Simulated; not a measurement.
**Phonon calculation, with input and output: Ga$_{5}$As$_{2}$P$_{3}$**

The run: phonon calculation of Ga$_{5}$As$_{2}$P$_{3}$ (10 atoms in the cell). Method and program: DFT PBE, scalar-relativistic, plane waves, PAW.

The structure was made by a generator, so it may or may not be a known phase.

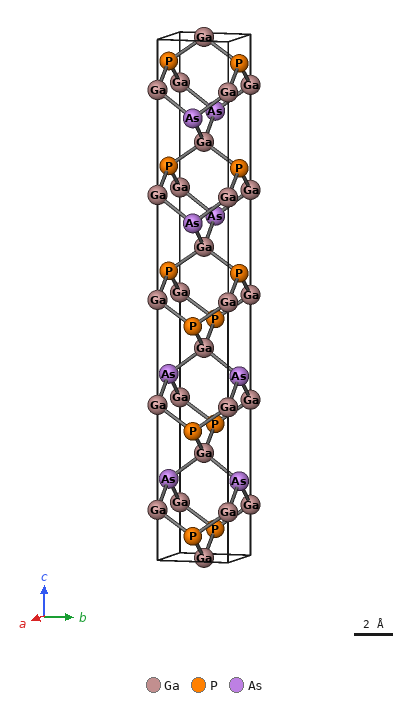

Figure 1. The input geometry (ball-and-stick view of the cell 2 times as large as that of the calculation, set on its symmetry axes, seen slightly off an axis). An atom can appear more than once, as a periodic image.

Input file:
```yaml
crystal:
  lattice:
    - [-1.9793996167, 1.9793996167, 14.0072888951]
    - [1.9793996167, -1.9793996167, 14.0072888951]
    - [1.9793996167, 1.9793996167, -14.0072888951]
  atoms:
    - { symbol: Ga, position: [0.9029938604, 0.9029938604, 0.0] }
    - { symbol: Ga, position: [0.5, 0.5, 0.0] }
    - { symbol: Ga, position: [0.0970061396, 0.0970061396, 0.0] }
    - { symbol: Ga, position: [0.7014356368, 0.7014356368, 0.0] }
    - { symbol: Ga, position: [0.2985643632, 0.2985643632, 0.0] }
    - { symbol: P, position: [0.5485233549, 0.0485233549, 0.5] }
    - { symbol: P, position: [0.75, 0.25, 0.5] }
    - { symbol: P, position: [0.9514766451, 0.4514766451, 0.5] }
    - { symbol: As, position: [0.149224225, 0.649224225, 0.5] }
    - { symbol: As, position: [0.350775775, 0.850775775, 0.5] }
basis:
  ecutwfc: 420
kpoints:
  mp_grid: { grid: [10, 10, 10] }
hamiltonian:
  xc: pbe
scf:
  occupations: { method: fixed }
output:
  eigenvalues: true
phonons:
  method: dfpt
  dielectric: true
  rigid_motions: translations
  eigenvectors: true
```

Launched with:
```bash
dft run input.yaml --threads 4 --pin off --max-ram 8192MiB --backend cpu --events-out ev --progress --plain --runs-dir out
```

Log:
```
Engine: dft, x86_64-unknown-linux-gnu
Pseudopotentials: kind: paw
Pseudopotential: Ga, paw, valence charge 13, recommended cutoff 420 eV (normal), Ga.paw
Pseudopotential: P, paw, valence charge 5, recommended cutoff 420 eV (normal), P.paw
Pseudopotential: As, paw, valence charge 15, recommended cutoff 420 eV (normal), As.paw
Functional definition: PBE
  parameter kappa = 0.804
  parameter beta = 0.06672455060314922
  exchange = pbe_x(kappa = kappa, mu = beta*pi^2/3)
  correlation = pbe_c(beta = beta)
Error: memory limit exceeded: the `dfpt response` phase of `zone-centre response` needs 13.37 GiB against the run's memory maximum of 8.00 GiB; largest carriers: field vectors 5.32 GiB, scf state 2.13 GiB, retained responses 1.82 GiB, fixed right-hand sides 1.77 GiB, response scratch 0.53 GiB; this run sums exchange and correlation at basis.xc_grid: 2, the cube of that many points for each of the dense grid. On files that bring a core charge, response scratch and ion tables hold fields on all of them; on others response scratch grows little with them; f_xc linearisation point stands on all of them where there is room: a lower basis.xc_grid, in every deck of a series, takes less, down to 1, the dense grid itself (not on a resume, whose deck is fixed; beside a core charge retained responses take more at 1), and moves the response's figures (dielectric, § Limitations, phonons.method, § Limitations, and basis.xc_grid in the input reference give some figures); where the plan of --dry-run lists this phase it prices a typed number (where the key is left out runs that use forces, runs that use the stress, dielectric runs by a finite field, finite-displacement phonons, runs of phonons.displacement_patterns under a GGA or a meta-GGA, phonons by method: dfpt, dielectric runs by the response, runs on support functions, runs on PAW files under a meta-GGA or a hybrid on one, runs at kind: all_electron or under a hybrid on a GGA, runs under a text's formulas of a gradient, and runs on PAW files that evaluate rPW86 or Becke's exchange or LYP's correlation can take a finer level, which can go by the root key accuracy; a number is taken as typed); with basis.ecutrho_ratio left out a phonons.method: dfpt run under a GGA can take a denser grid at level 1, and more memory; wavefunction blocks cannot be spilled: a `phonons` calculation is not among those that spill (`scf`, `evaluate`, and `md` and `relax` at a fixed cell)
with nothing else changed it takes a maximum of at least 13.38 GiB, with nothing to spare, and 14.71 GiB leaves up to a tenth: --max-ram 14.71GiB where that set the maximum, else more of the term that did, and with no share typed, where 14.71 GiB is over 0.88 of the host's memory or its container's limit, a share of 0.88 or more that holds the maximum too (--max-ram-frac F), where one does; The budget is ten elevenths of this run's memory maximum, which was set by `override`, `--max-ram`. Only more of that lifts it, as far as the next of its terms, where there is one: `probe`, the memory found free on the host or within its container's limit (plus what this process already holds); `hard-limit-fraction`, `--max-ram-frac`'s share of the host's memory or its container's limit, at most the whole. Or run on fewer --threads (every phase holds memory for each worker), or reduce the deck (k-points, bands, cutoff, basis.xc_grid; a resume cannot: its deck is fixed); --dry-run prints the memory plan (there is none under scf.eigensolver.kind: dense, nor of a phonons: deck that is refused for the q-mesh of its integrals; under relax.cell it leaves out what runs after the relaxation; the manual's page Python interface lists what else it leaves out, under The engine at run.memory_plan())
```

Outcome:

- outcome: refused by the program
- space group (tolerance 0.01 Å): I-4m2 (119)
- hardware: 4 threads of AMD EPYC (Zen 3), 189 GiB of memory available, shared host

What went wrong:

The program refused the input: “memory limit exceeded: the `dfpt response` phase of `zone-centre response` needs 13.37 GiB against the run's memory maximum of 8.00 GiB; largest carriers: field vectors 5.32 GiB, scf state 2.13 GiB, retained responses 1.82 GiB, fixed right-hand sides 1.77 GiB, response scratch 0.53 GiB; this run sums exchange and correlation at basis.xc_grid: 2, the cube of that many points for each of the dense grid …”

The PBE phonon run behind this lasted 21 s of wall time on 4 threads of AMD EPYC (Zen 3). The machine was shared, so the time is rough. The program was a development build.
